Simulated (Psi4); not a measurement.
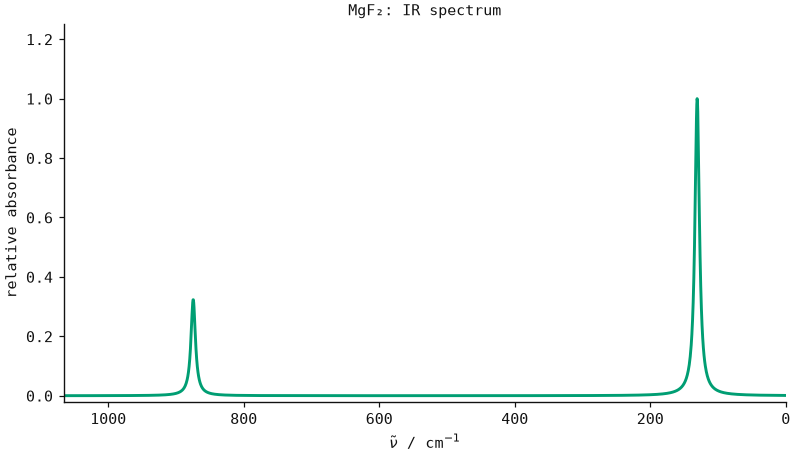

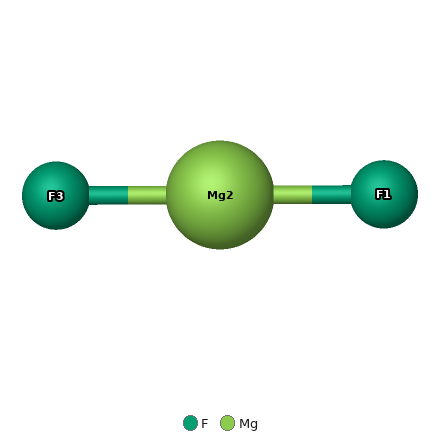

Infrared spectrum of MgF₂, SMILES [F][Mg][F], singlet. Unscaled harmonic wavenumbers and double-harmonic intensities, BP86/cc-pVDZ in Psi4, at a geometry relaxed at this level, isolated molecule. Modes within 2 cm⁻¹ of each other count as one line, with their intensities summed. Lorentzian lines of 8 cm⁻¹ full width. Close modes add up in the curve.

### List the modes.

```csv
cm⁻¹,km/mol
130.8 (×2),222.8
552.8,0.0
874.5,72.2
```

Note: double-zeta basis.

The Psi4 run behind this (3 atoms in its input) took 16 s (wall time) on one thread of Intel Xeon 6975P-C (Granite Rapids). The command was `psi4 -i job.inp -o job.out -n 1`. The host was shared, so the time is rough.
